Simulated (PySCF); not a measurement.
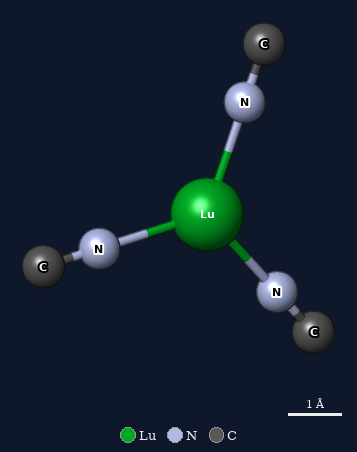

LuC3N3, before the relaxation. The picture is a ball-and-stick view, seen at a tilt.

Theory: RKS PBE0, Lu def2-SVP with ECP28, N def2-SVP, C def2-SVP; non-relativistic Hamiltonian with scalar-relativistic core potentials; density fitting in PySCF.

Input
```
mol = gto.M(atom='''
Lu     0.00000     0.00000    -0.00000
N      2.27382    -0.00002    -0.00000
C      3.45381    -0.00002    -0.00000
N     -1.13690     1.96919    -0.00000
C     -1.72689     2.99110    -0.00000
N     -1.13692    -1.96918     0.00000
C     -1.72693    -2.99108     0.00000''',
    basis={'Lu': 'def2-SVP', 'N': 'def2-SVP', 'C': 'def2-SVP'},
    ecp={'Lu': 'def2-SVP'},
    charge=0, spin=0)
mf = dft.RKS(mol, xc='PBE0')
mf.grids.atom_grid = (50, 194)  # f atoms: at least (60, 302), unpruned
mf = mf.density_fit()  # Lu def2-universal-JKFIT, N def2-universal-JKFIT, C def2-universal-JKFIT
mf.conv_tol = 1e-08; mf.max_cycle = 55
mf.kernel(dm0)
# quasi-Newton relaxation in Cartesian coordinates to a largest gradient under 0.00045 Eh/bohr, steps kept in the point group
```

Run as
```bash
OMP_NUM_THREADS=4 python run.py
```

### Predict the outcome.

The largest moves after the best rigid fit, 0.16 Å, are those of N2, N4 and N6. Largest moves by element: N 0.16 Å, C 0.15 Å. Lu stays in place. Near-neighbour distances that change, for instance: Lu1–N2 2.274 → 2.114 Å, N2–C3 1.180 → 1.187 Å. Over 4 geometry steps the energy falls by 55.8 kJ/mol. Largest force component: 2.8 eV/Å at the start, 0.0054 eV/Å at the end.

The structure at the end:

```xyz
7

Lu    0.0000    0.0000    0.0000
N     2.1145    0.0000    0.0000
C     3.3013    0.0000    0.0000
N    -1.0572    1.8312    0.0000
C    -1.6506    2.8590    0.0000
N    -1.0572   -1.8312    0.0000
C    -1.6507   -2.8590    0.0000
```

The end point in the same view:

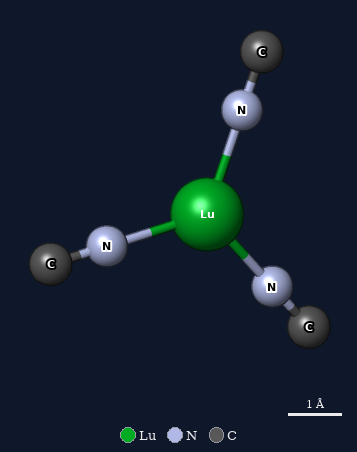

Cost: the PySCF run behind this (7 atoms in its input) took 31 s on 4 threads of Arm Neoverse V2. The host was shared with other jobs.
